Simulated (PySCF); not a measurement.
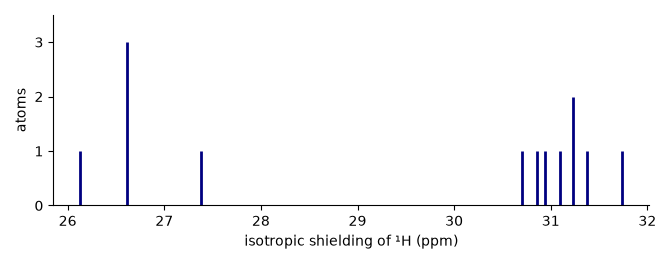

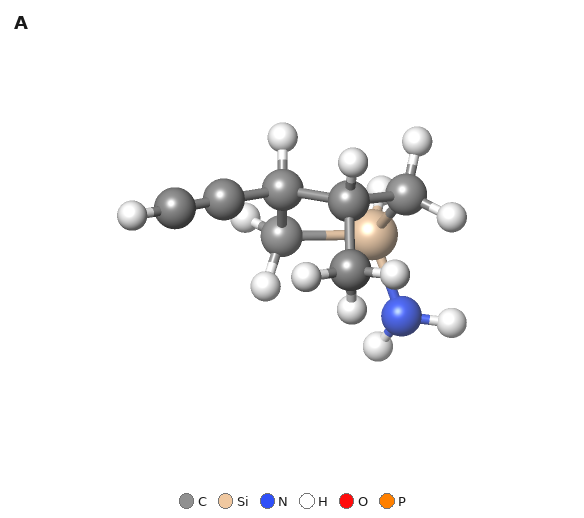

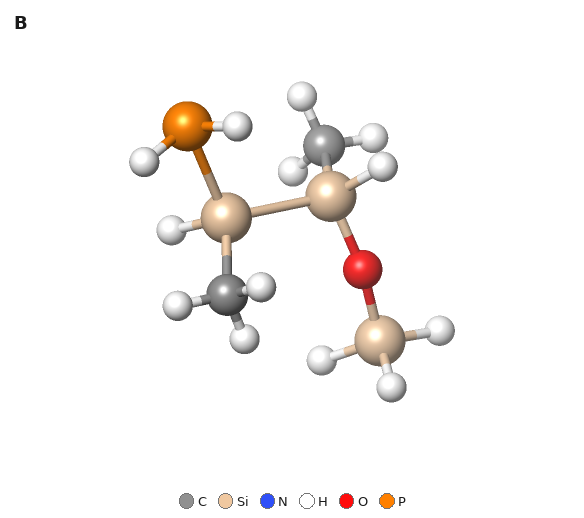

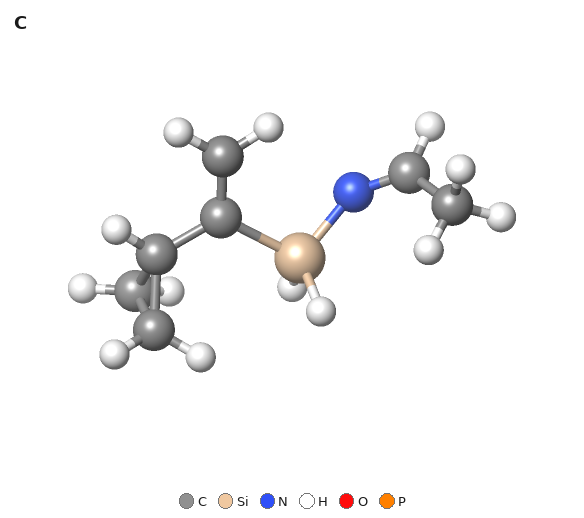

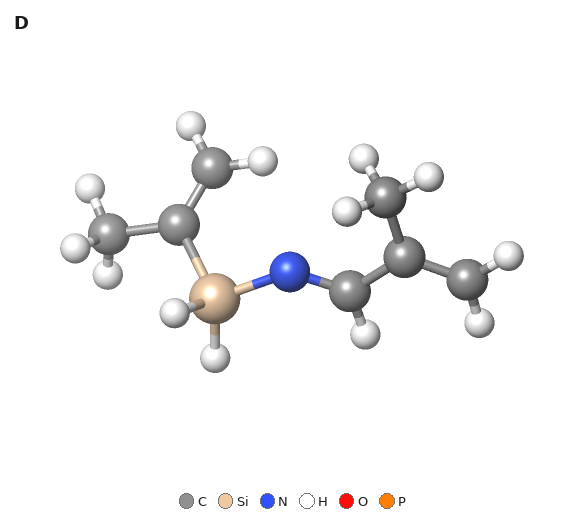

The sticks are computed shieldings of one of the molecules, for one fixed geometry (GFN2-xTB) with near-equal lines merged to their mean. Low shielding means a high chemical shift. Method: GIAO PBE0/pcSseg-1 NMR shielding, non-relativistic, gas phase (PySCF 2.14.0).

> Which molecule gives this pattern?

B, `C[Si@H](O[SiH3])[Si@@H](C)P`. Its 13 H atoms give lines at 26.13, 26.62 (3 atoms), 27.38, 30.70, 30.86, 30.95, 31.10, 31.23 (2 atoms), 31.38, 31.74 ppm.

The geometry is semi-empirical. Around P, Si such bond lengths and angles can be off by a tenth of an ångström or more and by several degrees, and values that hang on the shape move with them.

Run times: 4 timed runs behind this (PBE0/pcSseg-1 NMR shielding; inputs of 20 to 22 atoms) needed 2.2 to 2.6 min of wall time each, on one thread of Intel Xeon at 2.5 GHz. The hosts were shared, so the times are rough.
